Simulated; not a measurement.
# TiH2BrClOF2: geometry relaxation (part 1 of 2)

The run: geometry relaxation of TiH2BrClOF2. Method and program: RKS revPBE/def2-SVP.

The input holds or restrains some coordinates. It belongs to a series of runs on one base structure; here: pulled along the bonds that form and break, towards end B. Figures and captions count atoms from 1; the log counts them from 0 in places.

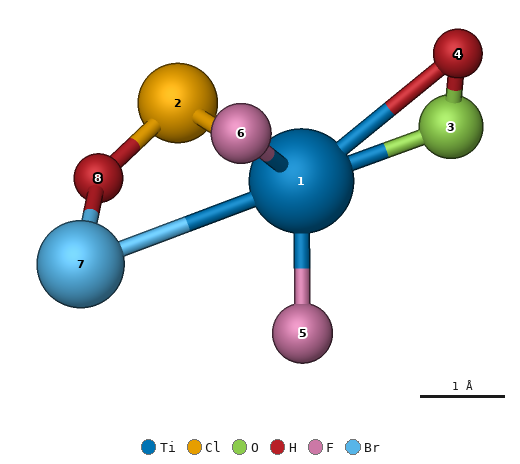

Figure 1. The starting structure (ball-and-stick view, seen at a tilt; atoms are numbered from 1 in the order of the input). Sticks mark near contacts.

Input
```yaml
crystal:
  periodic: [false, false, false]
  atoms:
    - { symbol: Ti, position_ang: [0.0, 0.0, 0.0] }
    - { symbol: Cl, position_ang: [0.0, 0.0, 2.72] }
    - { symbol: O, position_ang: [1.8106, 0.0, -0.6394] }
    - { symbol: H, position_ang: [2.1269, -0.9521, -0.756] }
    - { symbol: F, position_ang: [-0.8619, 1.4933, -0.6094] }
    - { symbol: F, position_ang: [-0.8619, -1.4933, -0.6094] }
    - { symbol: Br, position_ang: [-2.7046, 0.0, 0.8987] }
    - { symbol: H, position_ang: [-1.522, 0.0, 2.2375] }
basis:
  gaussian: { orbitals: def2-SVP }
hamiltonian:
  xc: revpbe
relax:
  f_tol: 0.15
  max_steps: 25
  restrain:
    - { distance: [0, 6], at: 2.55, k: 30.0 }
    - { distance: [7, 1], at: 1.37, k: 30.0 }
    - { distance: [0, 1], at: 3.57, k: 30.0 }
    - { distance: [7, 6], at: 2.75, k: 30.0 }
output:
  orbitals: {}
```

Run on 4 threads of Arm Neoverse V2, 24 GiB of memory available, shared host.

Launched with:
```bash
dft run input.yaml --threads 4 --pin off --max-ram 5120MiB --backend cpu --events-out ev --progress --plain --runs-dir out
```

What the program printed
```
The last accepted step is kept in [file] (removed where the run ends without a failure and the disk answers)
Engine: dft, aarch64-unknown-linux-gnu
Functional definition: revPBE
  parameter kappa = 1.245
  parameter beta = 0.06672455060314922
  exchange = pbe_x(kappa = kappa, mu = beta*pi^2/3)
  correlation = pbe_c(beta = beta)
1475 factors; their error is unknown
mean field evaluation 1: about -113155.5985 eV, gradient 8.2e1 eV
mean field evaluation 2: about -112557.2383 eV, gradient 4.5e2 eV
mean field evaluation 4: about -112980.7771 eV, gradient 2.8e2 eV
mean field evaluation 8: about -113157.8316 eV, gradient 8.0e1 eV
mean field evaluation 16: about -113168.7916 eV, gradient 1.6e-5 eV
mean field -113168.79159680 eV, -4158.8763826204 hartree, gradient 1.6e-5 eV, S^2 0.000000; 3 other end points of the search recorded, 0 dependent functions left out
the calculation of the forces begins
reference -113168.79171661 eV, -4158.8763870234 hartree; 51, 51 occupied and 82, 82 virtual orbitals, 1475 factors
relax step   1: F+E_penalty+E_count = -113168.79159680 eV  Δ(F+E_penalty+E_count) = +0.000e0 eV  max|allowed force component| = 2.114e0 eV/Å  E_restraint = 26.88836303 eV  max|allowed force component, restraints' pulls added| = 2.510e1 eV/Å  Δτ_max = 0.0000 Å  (103 SCF iters, accepted)
  distance Ti 0 - Br 6 = 2.8500 Å
  distance H 7 - Cl 1 = 1.5966 Å
  distance Ti 0 - Cl 1 = 2.7200 Å
  distance H 7 - Br 6 = 1.7863 Å
these checks for a lower state are left out or cut short: starts, cluster_reference, orbital_swaps, neighbouring_geometries, increment
1475 factors; their error is unknown
mean field evaluation 32: about -113167.8057 eV, gradient 1.4e1 eV
mean field -113168.50424533 eV, -4158.8658226487 hartree, gradient 1.5e-5 eV, S^2 0.000000; 0 other end points of the search recorded, 0 dependent functions left out
[... from here on the field's lines of each further geometry are left out, up to the last ...]
relax step   2: F+E_penalty+E_count = -113168.50424533 eV  Δ(F+E_penalty+E_count) = +2.874e-1 eV  max|allowed force component| = 1.981e0 eV/Å  E_restraint = 11.46047349 eV  max|allowed force component, restraints' pulls added| = 1.539e1 eV/Å  Δτ_max = 0.1949 Å  (46 SCF iters, accepted)
relax step   3: F+E_penalty+E_count = -113168.32400574 eV  Δ(F+E_penalty+E_count) = +1.802e-1 eV  max|allowed force component| = 2.114e0 eV/Å  E_restraint = 3.02127912 eV  max|allowed force component, restraints' pulls added| = 7.955e0 eV/Å  Δτ_max = 0.1948 Å  (42 SCF iters, accepted)
relax step   4: F+E_penalty+E_count = -113168.73008903 eV  Δ(F+E_penalty+E_count) = -4.061e-1 eV  max|allowed force component| = 1.792e0 eV/Å  E_restraint = 0.16075503 eV  max|allowed force component, restraints' pulls added| = 1.972e0 eV/Å  Δτ_max = 0.1920 Å  (41 SCF iters, accepted)
relax step   5: F+E_penalty+E_count = -113169.32274334 eV  Δ(F+E_penalty+E_count) = -5.927e-1 eV  max|allowed force component| = 1.091e0 eV/Å  E_restraint = 0.02967391 eV  max|allowed force component, restraints' pulls added| = 1.091e0 eV/Å  Δτ_max = 0.1947 Å  (41 SCF iters, accepted)
relax step   6: F+E_penalty+E_count = -113169.71194527 eV  Δ(F+E_penalty+E_count) = -3.892e-1 eV  max|allowed force component| = 1.124e0 eV/Å  E_restraint = 0.00606122 eV  max|allowed force component, restraints' pulls added| = 6.929e-1 eV/Å  Δτ_max = 0.1948 Å  (40 SCF iters, accepted)
relax step   7: F+E_penalty+E_count = -113169.99024214 eV  Δ(F+E_penalty+E_count) = -2.783e-1 eV  max|allowed force component| = 1.059e0 eV/Å  E_restraint = 0.01050170 eV  max|allowed force component, restraints' pulls added| = 5.657e-1 eV/Å  Δτ_max = 0.2000 Å  (36 SCF iters, accepted)
relax step   8: F+E_penalty+E_count = -113170.21082804 eV  Δ(F+E_penalty+E_count) = -2.206e-1 eV  max|allowed force component| = 1.153e0 eV/Å  E_restraint = 0.01083492 eV  max|allowed force component, restraints' pulls added| = 6.318e-1 eV/Å  Δτ_max = 0.1944 Å  (39 SCF iters, accepted)
relax step   9: F+E_penalty+E_count = -113170.30326373 eV  Δ(F+E_penalty+E_count) = -9.244e-2 eV  max|allowed force component| = 1.111e0 eV/Å  E_restraint = 0.01858770 eV  max|allowed force component, restraints' pulls added| = 4.287e-1 eV/Å  Δτ_max = 0.1915 Å  (39 SCF iters, accepted)
relax step  10: F+E_penalty+E_count = -113170.31557276 eV  Δ(F+E_penalty+E_count) = -1.231e-2 eV  max|allowed force component| = 1.170e0 eV/Å  E_restraint = 0.02004137 eV  max|allowed force component, restraints' pulls added| = 4.824e-1 eV/Å  Δτ_max = 0.0819 Å  (33 SCF iters, accepted)
relax step  11: F+E_penalty+E_count = -113170.36158786 eV  Δ(F+E_penalty+E_count) = -4.602e-2 eV  max|allowed force component| = 9.419e-1 eV/Å  E_restraint = 0.02706044 eV  max|allowed force component, restraints' pulls added| = 2.337e-1 eV/Å  Δτ_max = 0.1996 Å  (36 SCF iters, accepted)
relax step  12: F+E_penalty+E_count = -113170.37091146 eV  Δ(F+E_penalty+E_count) = -9.324e-3 eV  max|allowed force component| = 1.305e0 eV/Å  E_restraint = 0.01841633 eV  max|allowed force component, restraints' pulls added| = 1.083e0 eV/Å  Δτ_max = 0.1942 Å  (37 SCF iters, accepted)
relax step  13: F+E_penalty+E_count = -113170.41822461 eV  Δ(F+E_penalty+E_count) = -4.731e-2 eV  max|allowed force component| = 1.176e0 eV/Å  E_restraint = 0.02011081 eV  max|allowed force component, restraints' pulls added| = 7.730e-1 eV/Å  Δτ_max = 0.1194 Å  (39 SCF iters, accepted)
relax step  14: F+E_penalty+E_count = -113170.47670159 eV  Δ(F+E_penalty+E_count) = -5.848e-2 eV  max|allowed force component| = 8.826e-1 eV/Å  E_restraint = 0.02801428 eV  max|allowed force component, restraints' pulls added| = 7.568e-1 eV/Å  Δτ_max = 0.1942 Å  (38 SCF iters, accepted)
relax step  15: F+E_penalty+E_count = -113170.52143484 eV  Δ(F+E_penalty+E_count) = -4.473e-2 eV  max|allowed force component| = 8.018e-1 eV/Å  E_restraint = 0.02612128 eV  max|allowed force component, restraints' pulls added| = 3.380e-1 eV/Å  Δτ_max = 0.1322 Å  (39 SCF iters, accepted)
relax step  16: F+E_penalty+E_count = -113170.52275288 eV  Δ(F+E_penalty+E_count) = -1.318e-3 eV  max|allowed force component| = 1.152e0 eV/Å  E_restraint = 0.01430017 eV  max|allowed force component, restraints' pulls added| = 1.103e0 eV/Å  Δτ_max = 0.1993 Å  (39 SCF iters, accepted)
relax step  17: F+E_penalty+E_count = -113170.57604276 eV  Δ(F+E_penalty+E_count) = -5.329e-2 eV  max|allowed force component| = 6.952e-1 eV/Å  E_restraint = 0.02921416 eV  max|allowed force component, restraints' pulls added| = 7.841e-2 eV/Å  Δτ_max = 0.1681 Å  (39 SCF iters, accepted)
relax step  18: F+E_penalty+E_count = -113170.56547891 eV  Δ(F+E_penalty+E_count) = +1.056e-2 eV  max|allowed force component| = 7.883e-1 eV/Å  E_restraint = 0.02939032 eV  max|allowed force component, restraints' pulls added| = 5.860e-1 eV/Å  Δτ_max = 0.1680 Å  (38 SCF iters, rejected (line search))
relax step  19: F+E_penalty+E_count = -113170.58016752 eV  Δ(F+E_penalty+E_count) = -4.125e-3 eV  max|allowed force component| = 7.226e-1 eV/Å  E_restraint = 0.03104547 eV  max|allowed force component, restraints' pulls added| = 1.585e-1 eV/Å  Δτ_max = 0.0819 Å  (33 SCF iters, accepted)
the calculation of the forces begins
reference -113170.58234567 eV, -4158.9421914274 hartree; 51, 51 occupied and 82, 82 virtual orbitals, 1475 factors
relax step  20: F+E_penalty+E_count = -113170.58222703 eV  Δ(F+E_penalty+E_count) = -2.060e-3 eV  max|allowed force component| = 6.915e-1 eV/Å  E_restraint = 0.03046528 eV  max|allowed force component, restraints' pulls added| = 1.222e-1 eV/Å  Δτ_max = 0.0599 Å  (33 SCF iters, accepted)
  distance Ti 0 - Br 6 = 2.5191 Å
  distance H 7 - Cl 1 = 1.3375 Å
  distance Ti 0 - Cl 1 = 3.5715 Å
  distance H 7 - Br 6 = 2.7458 Å
1475 factors; their error is unknown
mean field evaluation 192: about -113170.6724 eV, gradient 7.8e-1 eV
```

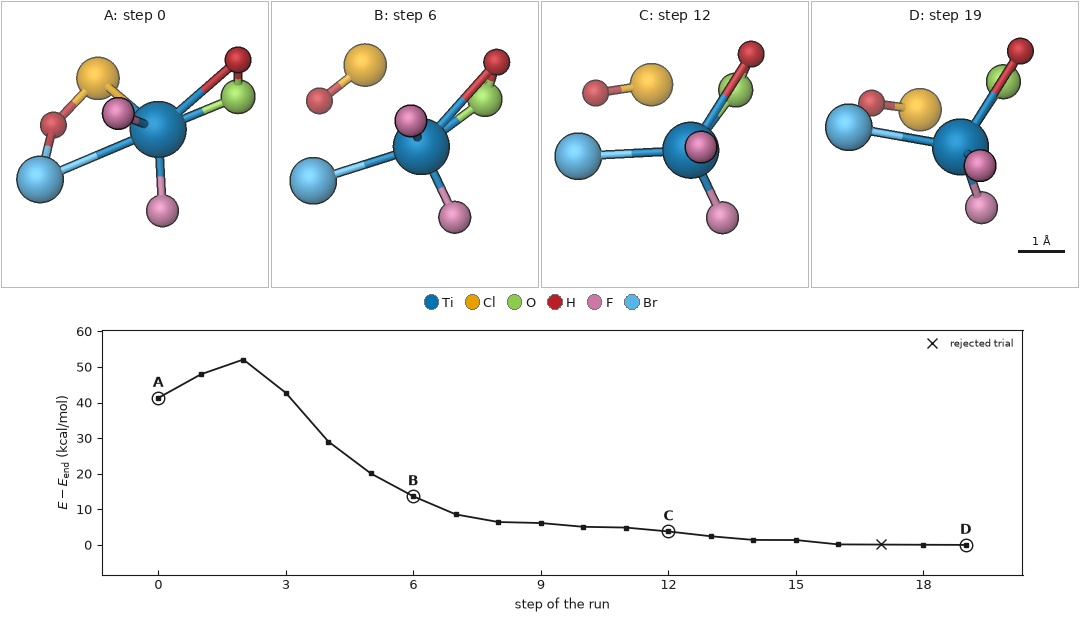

Figure 2. Frames of the restrained relaxation (ball-and-stick view, seen at a tilt) above the curves, on which the letters mark them (the first geometry is step 0 here and step 1 in the log).

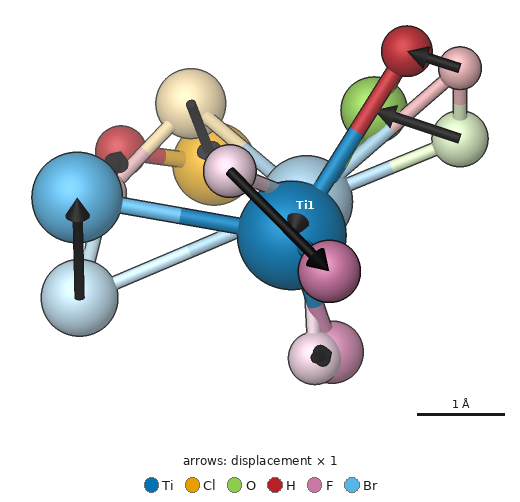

Figure 3. Start (faint) and end (solid) with the displacements as black arrows, at true length (ball-and-stick view, seen at a tilt). The two geometries are laid on each other by the best rigid fit. The atom that moves furthest after the best rigid fit is F6 (1.73 Å). Largest moves by element: F 1.73 Å, Br 1.34 Å, Cl 1.08 Å, O 1.05 Å, H 0.87 Å, Ti 0.65 Å. Among the contacts that change: Br7–H8 1.786 → 2.746 Å, Ti1–Cl2 2.720 → 3.571 Å, Ti1–Br7 2.850 → 2.519 Å, Cl2–H8 1.597 → 1.337 Å. Bonds break: Br7–H8 (1.79 → 2.75 Å), Ti1–Cl2 (2.72 → 3.57 Å). Among the angles that change: O3–Ti1–Br7 178.9° → 113.1°, H4–Ti1–Br7 157.1° → 111.8°, F5–Ti1–Br7 70.0° → 114.4°. The energy falls by 41.3 kcal/mol in 19 geometry steps. Largest force component: 2.1 eV/Å at the start, 0.69 eV/Å at the end. The line search rejected the trial step at point 17 (counted from 0) and went back. (Atoms are counted from 1 in the order of the input.)

```
mean field -113170.58222703 eV, -4158.9421870676 hartree, gradient 1.9e-5 eV, S^2 0.000000; 1 other end points of the search recorded, 0 dependent functions left out
the calculation of the forces begins
reference -113170.58234567 eV, -4158.9421914274 hartree; 51, 51 occupied and 82, 82 virtual orbitals, 1475 factors
Total energy: -113170.58234567 eV, -4158.9421914274 hartree
Atom 0 at    -0.443172    -0.095017    -0.462317 Å, force    -0.582145    -0.276372     0.399591 eV/Å
Atom 1 at     0.057194     1.143549     2.849944 Å, force    -0.691526    -0.572108     0.062912 eV/Å
Atom 2 at     1.156982    -0.696306     0.021052 Å, force    -0.122201     0.057429     0.002659 eV/Å
Atom 3 at     1.657101    -1.472280    -0.290713 Å, force     0.048227    -0.057398    -0.016323 eV/Å
Atom 4 at    -0.454350     1.654061    -0.551955 Å, force    -0.000370    -0.065808     0.007748 eV/Å
Atom 5 at    -0.697770    -0.692545    -2.084629 Å, force    -0.004878    -0.002894     0.019540 eV/Å
Atom 6 at    -2.321096    -1.077992     0.899005 Å, force     0.677251     0.341331    -0.434645 eV/Å
Atom 7 at    -0.967790     0.284431     2.861613 Å, force     0.675642     0.575821    -0.041481 eV/Å
Dipole moment:     0.333828    -0.382594    -0.118411 e Å
```

Trajectory as extended XYZ (Å, eV, eV/Å), 20 frames, from step=1 to step=20
```
8
Properties=species:S:1:pos:R:3:forces:R:3 step=1 energy=-113168.79160
Ti    0.0000    0.0000    0.0000   -1.7269   0.3876  -0.9090
Cl    0.0000    0.0000    2.7200    0.3036  -0.0123  -1.0946
O     1.8106    0.0000   -0.6394   -1.9837  -1.4094   0.8479
H     2.1269   -0.9521   -0.7560   -0.1214   1.1746   0.0417
F    -0.8619    1.4933   -0.6094    2.0876  -1.4344   0.1925
F    -0.8619   -1.4933   -0.6094    2.1137   1.2995   0.1287
Br   -2.7046    0.0000    0.8987   -0.1471  -0.0046   1.5419
H    -1.5220    0.0000    2.2375   -0.5258  -0.0009  -0.7490
8
Properties=species:S:1:pos:R:3:forces:R:3 step=2 energy=-113168.50425
Ti   -0.0733    0.0022   -0.1373   -0.7306   0.1961   0.3516
Cl   -0.0082   -0.0002    2.8873   -0.7646  -0.0069  -1.1896
O     1.7866   -0.0096   -0.6316   -1.9810  -1.0669   0.6166
H     2.1261   -0.9443   -0.7555   -0.0906   0.9096   0.0956
F    -0.8549    1.5026   -0.6208    1.4930  -0.2525  -0.5702
F    -0.8540   -1.5028   -0.6210    1.5237   0.2284  -0.6003
Br   -2.7476    0.0000    0.7420    0.0806  -0.0085   1.4520
H    -1.3877    0.0000    2.3788    0.4694   0.0008  -0.1558
8
Properties=species:S:1:pos:R:3:forces:R:3 step=3 energy=-113168.32401
Ti   -0.1638    0.0029   -0.2491    0.9277  -0.0123   1.2493
Cl   -0.0104   -0.0006    3.0325   -0.4076  -0.0051  -0.7358
O     1.7450   -0.0218   -0.6216   -2.1139  -0.7133   0.4900
H     2.1240   -0.9328   -0.7528   -0.1446   0.6736   0.1317
F    -0.8397    1.5188   -0.6441    0.7674   1.3771  -1.1902
F    -0.8387   -1.5185   -0.6446    0.7868  -1.3138  -1.2003
Br   -2.7574   -0.0001    0.5862   -0.0643  -0.0088   1.2124
H    -1.2720    0.0000    2.5355    0.2484   0.0026   0.0428
8
Properties=species:S:1:pos:R:3:forces:R:3 step=4 energy=-113168.73009
Ti   -0.2644   -0.0034   -0.3029    0.8036   0.1443   0.8819
Cl    0.0226   -0.0012    3.1917   -0.1577  -0.0062  -0.4760
O     1.6362   -0.0375   -0.5936   -1.7919  -0.5723   0.4178
H     2.0950   -0.9052   -0.7397   -0.2562   0.5666   0.1650
F    -0.7787    1.5827   -0.7562    0.6905   0.7120  -0.9816
F    -0.7833   -1.5872   -0.7608    0.6517  -0.8283  -1.0516
Br   -2.7318   -0.0009    0.4869    0.0329  -0.0189   1.0063
H    -1.2085    0.0006    2.7167    0.0272   0.0028   0.0381
```

The revPBE/def2-SVP relaxation behind this (8 atoms in its input) took 38 s of wall time on 4 threads of Arm Neoverse V2. The machine was shared with other jobs. The program was a development build.
